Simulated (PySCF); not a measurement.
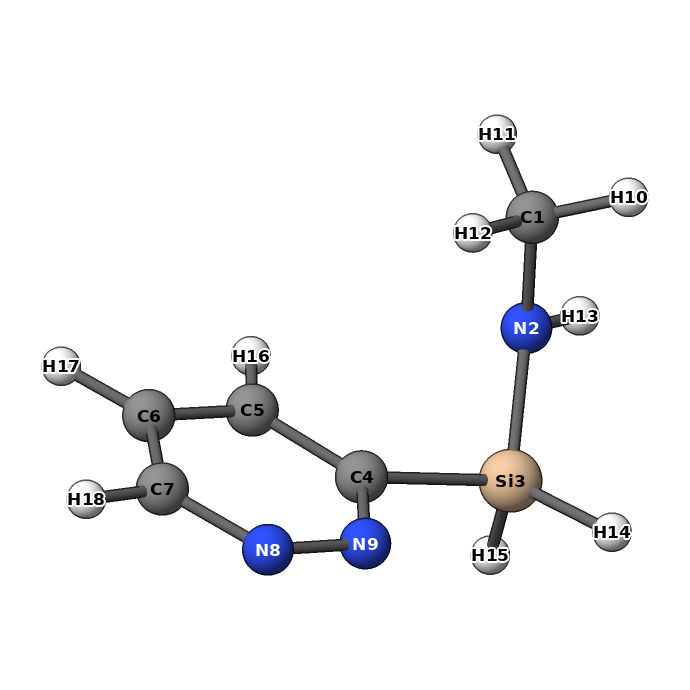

The questions are on Mulliken charges. Computed geometry: GFN2-xTB optimisation. No frequency run is at hand to confirm it as a minimum. Method: PBE0/pcSseg-1, gas phase (PySCF 2.14.0).

Which atom carries the highest charge (most positive or least negative)?

Si3 (0.82 e).

And the lowest?

N2 (−0.70 e).

Give the Mulliken charges atom by atom.

```json
{"atom": "C1", "value (e)": "−0.10"}
{"atom": "N2", "value (e)": "−0.70"}
{"atom": "Si3", "value (e)": "0.82"}
{"atom": "C4", "value (e)": "−0.16"}
{"atom": "C5", "value (e)": "−0.06"}
{"atom": "C6", "value (e)": "−0.09"}
{"atom": "C7", "value (e)": "0.12"}
{"atom": "N8", "value (e)": "−0.23"}
{"atom": "N9", "value (e)": "−0.23"}
{"atom": "H10", "value (e)": "0.11"}
{"atom": "H11", "value (e)": "0.11"}
{"atom": "H12", "value (e)": "0.12"}
{"atom": "H13", "value (e)": "0.20"}
{"atom": "H14", "value (e)": "−0.10"}
{"atom": "H15", "value (e)": "−0.11"}
{"atom": "H16", "value (e)": "0.10"}
{"atom": "H17", "value (e)": "0.10"}
{"atom": "H18", "value (e)": "0.11"}
```

Mulliken values depend strongly on the basis set and can even reverse the polarity of a bond. The geometry is semi-empirical. Around Si such bond lengths and angles can be off by a tenth of an ångström or more and by several degrees, and values that hang on the shape move with them.

The PBE0/pcSseg-1 NMR shielding run behind this (18 atoms in its input) took 71 s of wall time on one thread of Arm Neoverse N1, with a peak memory of 0.92 GiB. The host was shared with other jobs.
